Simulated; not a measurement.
**NiPtF6: two electronic states of one cell**

An SCF can end in more than one state. Here NiPtF6, a distorted cell, is run from each state found earlier: which lies lowest, and what else changes?

Program: an electronic-structure code. Level of theory: DFT, PBE, with U_eff = 1.74 eV on Ni d, plane waves, PAW. These are calculated values, not measurements.

## (1) The cell

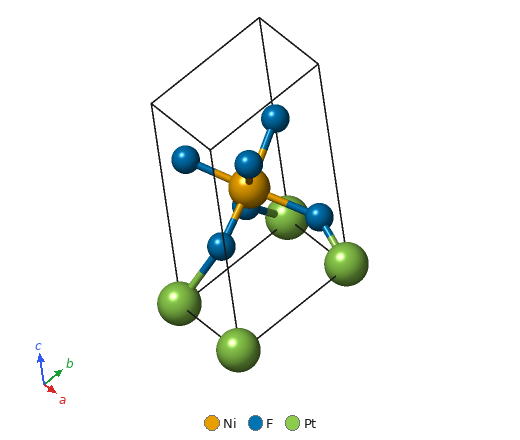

The structure slightly off an axis: nickel amber, fluorine blue, platinum green.

Cell: a = 4.845 Å, b = 4.868 Å, c = 5.364 Å, α = 60.74°, β = 117.25°, γ = 123.92°. Nearest neighbours (Å): Ni1: 6 F at 1.78 to 2.03; F2: 1 Ni at 1.81, 1 Pt at 1.97; F3: 1 Pt at 1.88, 1 Ni at 1.92; F4: 1 Pt at 1.94, 1 Ni at 2.03; F5: 1 Pt at 1.59, 1 Ni at 1.98; F6: 1 Pt at 1.83, 1 Ni at 2.03; F7: 1 Ni at 1.78, 1 Pt at 1.96; Pt8: 6 F at 1.59 to 1.97.

As a file:

```xyz
8
Lattice="4.8423 -0.1730 0.0362 -2.5709 4.1329 0.0539 -2.4375 1.5122 4.5326" Properties=species:S:1:pos:R:3 pbc="T T T"
Ni   -0.0280    2.6869    2.2649
F    -0.9970    1.5507    3.2880
F     1.4736    2.4574    3.4396
F    -0.8551    4.1263    3.4310
F     1.0108    3.9565    1.1637
F    -1.7259    2.9196    1.1858
F     0.6314    1.3279    1.3180
Pt    2.2406    3.9392    0.1495
```

The states: A, no atom with a moment over 0.3 μB (no spin polarisation); B, Ni1 up (collinear spin). Each run reads its own saved solution as saved_state.

## (2) Run from state A

Contents of input.yaml:

```yaml
crystal:
  lattice:
    - [4.842274, -0.17296, 0.03624]
    - [-2.570925, 4.132938, 0.053905]
    - [-2.437546, 1.512225, 4.532566]
  atoms:
    - { symbol: Ni, position: [0.501943, 0.491894, 0.489821] }
    - { symbol: F, position: [0.221489, 0.120225, 0.722226] }
    - { symbol: F, position: [0.870459, 0.357459, 0.747652] }
    - { symbol: F, position: [0.596492, 0.751402, 0.743252] }
    - { symbol: F, position: [0.809031, 0.903522, 0.239539] }
    - { symbol: F, position: [0.099202, 0.617818, 0.253482] }
    - { symbol: F, position: [0.397877, 0.233742, 0.284817] }
    - { symbol: Pt, position: [0.994963, 0.989915, 0.013245] }
kpoints:
  mp_grid: { grid: [5, 5, 4], shift: [0.5, 0.0, 0.5] }
magnetization:
  spin_polarized: false
scf:
  occupations: { method: fermi_dirac }
  lower_state_search: "off"
  max_iter: 200
hamiltonian:
  pseudopotentials: { kind: paw }
  xc: pbe
  hubbard:
    projectors: all-electron-ortho-atomic
    sites: [{ species: Ni, l: d, u_eff: 1.74 }]
basis:
  ecutwfc: 420
  fft_grid_basis: typed
output:
  forces: true
  stress: true
  eigenvalues: true
  bader: true
  populations: true
  elf: true
  write_potential: true
  volumetric_format: npy
  dos:
    e_range: [-12, 8]
    de: 0.05
    projected: { site_lists: { F: [F], Ni: [Ni], Pt: [Pt] } }
checkpoint:
  read: saved_state
```

Log, cut to the lines that bear on the results:

```text
Warning: checkpoint.read: basis.xc_grid differs: saved 1, current 2 (points along each axis for each point of the dense box; where the key is left out runs that use forces, runs that use the stress, dielectric runs by a finite field, finite-displacement phonons, runs of [...]
Warning: RAYON_NUM_THREADS=1 ignored (pool sized by the plan → 1); use --threads N
Ni: projections on atomic orbitals take those of the free atom [Ne] 3s2 3p6 3d8 4s2, of charge +0.00 (hamiltonian.pseudopotentials.projection_atoms); the dataset's partial waves leave at most 1.6e-6 of an orbital's norm unspanned inside its sphere
F: projections on atomic orbitals take those of the free atom [He] 2s2 2p5, of charge +0.00 (hamiltonian.pseudopotentials.projection_atoms); the dataset's partial waves leave at most 1.6e-8 of an orbital's norm unspanned inside its sphere
Pt: projections on atomic orbitals take those of the free atom [Kr 4d10 4f14] 5s2 5p6 5d9 6s1, of charge +0.00 (hamiltonian.pseudopotentials.projection_atoms); the dataset's partial waves leave at most 9.1e-5 of an orbital's norm unspanned inside its sphere
[...]
Pseudopotentials: kind: paw
Pseudopotential: Ni, paw, valence charge 18, recommended cutoff 420 eV (normal), Ni.paw
Pseudopotential: F, paw, valence charge 7, recommended cutoff 420 eV (normal), F.paw
Pseudopotential: Pt, paw, valence charge 18, recommended cutoff 420 eV (normal), Pt.paw
Functional definition: PBE
[...]
Crystal: 8 atoms, lattice volume = 88.546 Å³
[...]
SCF converged after 20 iterations
Free energy (F): -23202.691532 eV
[...]
E sigma→0 (E₀):  -23202.577884 eV
Entropy (-TS):   -0.227296 eV (-28.412 meV/atom)
Fermi energy:    8.272524 eV
[...]
--- Forces (eV/Å), atoms counted from 1 ---
  atom   1  Ni    -0.90407601     2.29238783     0.66910408
  atom   2  F      0.26150562    -1.31651969     0.47740491
  atom   3  F     -0.53965831     2.10905755    -0.57542391
  atom   4  F     -0.19727993    -0.92290984    -0.36006120
  atom   5  F    -15.70396072     0.07631253    12.25869473
  atom   6  F      1.79533309    -2.60071222     2.00820477
  atom   7  F      1.24379364    -0.74502812    -0.99109230
  atom   8  Pt    14.04420127     1.10826383   -13.48711413
[...]
--- Stress (GPa, compression-positive) ---
       53.243072      -4.553861     -22.476993
       -4.553855      25.650446      -5.459386
      -22.476953      -5.459400      44.155876
  P = ⅓ Tr σ = 41.0165 GPa (410.165 kbar)
--- Band table (eV; the first three rows and the last of 50) ---
[...]
Occupation matrices written to <dir>
--- Löwdin populations: 8 sites ---
  site symbol       q [e]
     0     Ni     16.7883
     1      F      7.5024
     2      F      7.4940
     3      F      7.4754
     4      F      7.3611
     5      F      7.4820
     6      F      7.4594
     7     Pt     16.1178
  spilling = 0.004099 (of n_electrons = 78.000000)
--- Bader charges: 8 sites ---
  site symbol  charge [e]  shift [e]
     0     Ni      1.3808     0.0107
     1      F     -0.6107     0.0036
     2      F     -0.5890     0.0044
     3      F     -0.5653     0.0021
     4      F     -0.5266     0.0079
     5      F     -0.5796     0.0049
     6      F     -0.5625     0.0044
     7     Pt      2.0529     0.0166
  estimated error of the sums over rays = 2.9e-4 e
```

Run time: 3 min. Hardware: 1 thread of an x86-64 CPU, shared host; peak memory 0.58 GiB.

## (3) State A: levels and charges

States per cell by energy window, from dos.tsv and pdos.tsv (tetrahedra; eV from the Fermi level):

```tsv
from	to	total	F p	Ni d	Pt d
-8.0	-7.0	3.48	2.65	0.15	0.58
-7.0	-6.0	4.58	3.89	0.32	0.25
-6.0	-5.0	7.04	6.13	0.56	0.25
-5.0	-4.0	8.75	8.19	0.32	0.16
-4.0	-3.0	2.14	2.05	0.06	0.02
-3.0	-2.0	2.79	0.60	1.40	0.76
-2.0	-1.0	7.83	1.98	3.73	2.00
-1.0	0.0	3.11	0.88	1.38	0.76
0.0	1.0	2.27	0.51	1.51	0.17
1.0	2.0	1.84	0.69	0.14	0.88
2.0	3.0	0.22	0.08	0.02	0.10
3.0	4.0	1.94	0.71	0.07	0.96
4.0	5.0	0.04	0.00	0.00	0.00
```

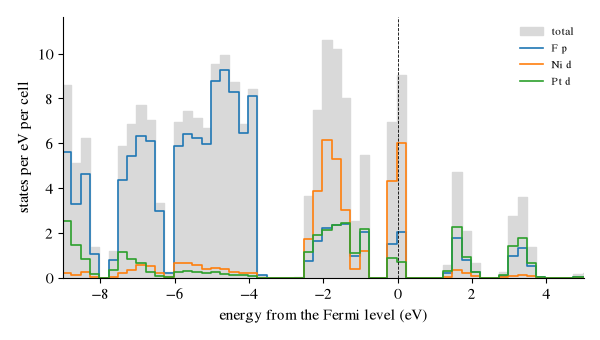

Total and projected density of states, in bins of 0.25 eV.

By element, from the tables in the log (a charge is positive for electrons lost):

```tsv
element	atoms	Bader charge (e)	Bader volume (Å³)	Löwdin charge (e)
Ni	1	+1.38	8.2	+1.21
F	6	-0.61 to -0.53	10.6 to 12.0	-0.50 to -0.36
Pt	1	+2.05	11.2	+1.88
```

Löwdin charges rest on a small set of atomic orbitals that misses 0.4 % of the electrons, so they need not add up to the cell's charge and can differ from Bader's even in sign.

Occupation eigenvalues of the Hubbard shells:

```tsv
atom	shell	spin	eigenvalues
Ni1	d	each	0.52 0.69 0.99 0.99 0.99
```

## (4) State B: the run

input.yaml, as its differences from that of step 2:

```diff
@@ -17,3 +17,3 @@
 magnetization:
-  spin_polarized: false
+  spin_polarized: true
 scf:
```

Log, cut to the lines that bear on the results:

```text
Warning: checkpoint.read: basis.xc_grid differs: saved 1, current 2 (points along each axis for each point of the dense box; where the key is left out runs that use forces, runs that use the stress, dielectric runs by a finite field, finite-displacement phonons, runs of [...]
Warning: RAYON_NUM_THREADS=1 ignored (pool sized by the plan → 1); use --threads N
Ni: projections on atomic orbitals take those of the free atom [Ne] 3s2 3p6 3d8 4s2, of charge +0.00 (hamiltonian.pseudopotentials.projection_atoms); the dataset's partial waves leave at most 1.6e-6 of an orbital's norm unspanned inside its sphere
F: projections on atomic orbitals take those of the free atom [He] 2s2 2p5, of charge +0.00 (hamiltonian.pseudopotentials.projection_atoms); the dataset's partial waves leave at most 1.6e-8 of an orbital's norm unspanned inside its sphere
[...]
--- Stress (GPa, compression-positive) ---
       54.214275      -3.905098     -26.885652
       -3.904187      26.531769      -6.324817
      -26.885429      -6.324985      44.031224
  P = ⅓ Tr σ = 41.5924 GPa (415.924 kbar)
--- Band table (eV; the first three rows and the last of 100) ---
[...]
Occupation matrices written to <dir>
--- Löwdin populations: 8 sites ---
  site symbol       q [e]    m [muB]
     0     Ni     16.6737     1.6232
     1      F      7.5454     0.0691
     2      F      7.5043     0.0503
     3      F      7.4848     0.0398
     4      F      7.3952     0.0419
     5      F      7.4876     0.0411
     6      F      7.4830     0.0678
     7     Pt     16.0982     0.0591
  spilling = 0.004204 (of n_electrons = 78.000000)
--- Bader charges: 8 sites ---
  site symbol  charge [e]  shift [e]    m [muB]
     0     Ni      1.4628     0.0107     1.6703
     1      F     -0.6422     0.0036     0.0525
     2      F     -0.6025     0.0045     0.0424
     3      F     -0.5742     0.0021     0.0380
     4      F     -0.5497     0.0080     0.0367
     5      F     -0.5888     0.0052     0.0385
     6      F     -0.5821     0.0043     0.0499
     7     Pt      2.0767     0.0169     0.0715
  estimated error of the sums over rays = 3.0e-4 e
```

Run time: 2.9 min. Hardware: 1 thread of an x86-64 CPU, shared host; peak memory 0.68 GiB.

## (5) What state B looks like

States per cell by energy window, from dos.tsv and pdos.tsv (tetrahedra; eV from the Fermi level):

```tsv
from	to	total	up	down	F p	Ni d	Pt d
-8.0	-7.0	4.03	2.65	1.38	2.94	0.34	0.64
-7.0	-6.0	4.54	1.92	2.62	3.84	0.35	0.22
-6.0	-5.0	6.84	3.50	3.34	5.79	0.70	0.24
-5.0	-4.0	8.56	4.15	4.41	7.89	0.42	0.16
-4.0	-3.0	2.47	1.22	1.25	2.01	0.35	0.10
-3.0	-2.0	5.70	4.32	1.38	1.53	3.37	0.71
-2.0	-1.0	6.33	2.50	3.83	2.07	2.15	2.00
-1.0	0.0	1.53	0.74	0.79	0.63	0.19	0.68
0.0	1.0	0.54	0.00	0.54	0.12	0.19	0.19
1.0	2.0	2.55	1.00	1.55	0.68	0.90	0.81
2.0	3.0	1.06	0.15	0.91	0.29	0.46	0.25
3.0	4.0	1.85	0.85	1.00	0.67	0.13	0.86
4.0	5.0	0.04	0.03	0.02	0.00	0.00	0.00
```

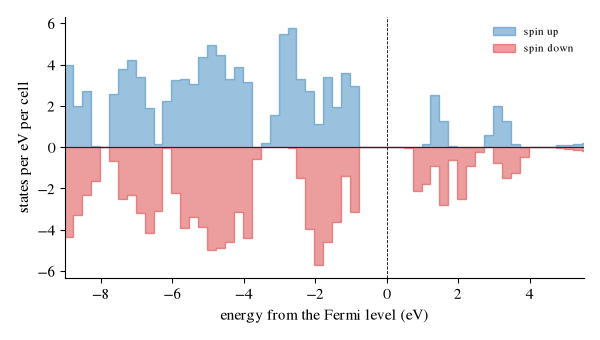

Density of states by spin, in bins of 0.25 eV.

By element, from the tables in the log (a charge is positive for electrons lost):

```tsv
element	atoms	Bader charge (e)	Bader volume (Å³)	Löwdin charge (e)	Bader moment, size (μB)
Ni	1	+1.46	8.1	+1.33	1.67
F	6	-0.64 to -0.55	10.7 to 12.0	-0.55 to -0.40	0.04 to 0.05
Pt	1	+2.08	11.2	+1.90	0.07
```

Löwdin charges rest on a small set of atomic orbitals that misses 0.4 % of the electrons, so they need not add up to the cell's charge and can differ from Bader's even in sign.

Occupation eigenvalues of the Hubbard shells:

```tsv
atom	shell	spin	eigenvalues
Ni1	d	up	0.97 0.98 1.00 1.00 1.00
Ni1	d	down	0.15 0.18 0.98 0.99 1.00
```

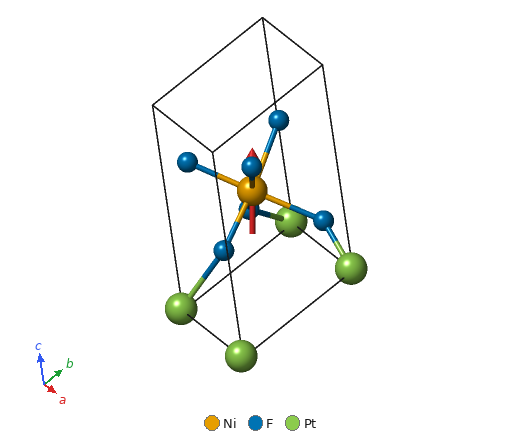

Site moments over 0.3 μB, as arrows (values hang on how the density is shared out, so they can differ from the log's spheres): up red, down blue; without spin-orbit coupling their axis is free, so they are drawn up the page.

## (6) The states side by side

```tsv
state	free energy (meV/atom)	largest site moment (μB)	size of the net moment (μB/cell)	gap (eV)	pressure (GPa)	largest force (eV/Å)	SCF cycles
A	165.5	–	–	metal	41.0	19.92	20
B	0.0	1.67	2.00	1.51	41.6	20.02	9
```

**Reading.** State B wins by 165.5 meV per atom over A. They differ in kind: A is a metal, B is gapped. Spin-orbit coupling, left out here, can change that for 5d elements. At the same volume their pressures differ by 0.6 GPa, the state with the larger moments having the higher pressure, so it wants the larger volume, as magnetism tends to expand a lattice. Not all runs allow spin: where it is off, the gap in energy is mostly the cost of forbidding moments, not two ends of one search.

Keep in mind: the k mesh is coarse if the cell is a metal; atoms or cell far from equilibrium; gaps of Fe, Co and Ni magnets come out low on these datasets.
